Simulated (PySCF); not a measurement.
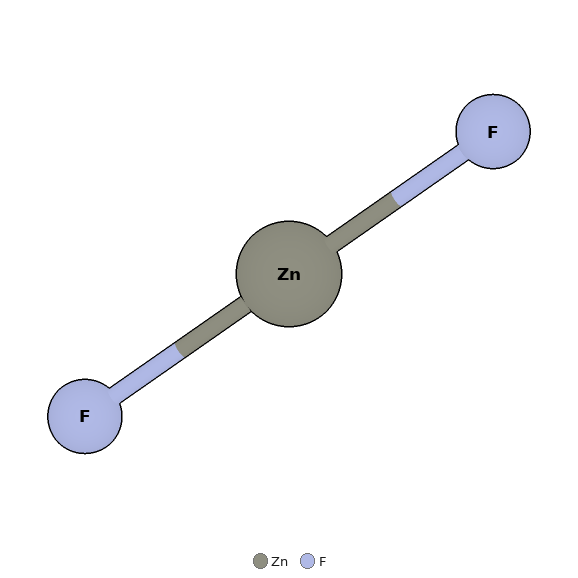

Harmonic vibrations computed with RKS-based PBE0, Zn def2-TZVP, F def2-TZVP; non-relativistic; density fitting (PySCF 2.14.0) at a stationary point of the same level.

Q: Minimum or transition state?

A: A minimum: no imaginary frequency, and the lowest mode lies at 163 cm⁻¹.

Q: How many vibrational modes are there, and where do they lie?

A: 4 modes: 163, 163, 602, 767 cm⁻¹.

Run time: the PySCF run behind this (3 atoms in its input) took 6.7 s of wall time on 4 threads (processor not recorded).
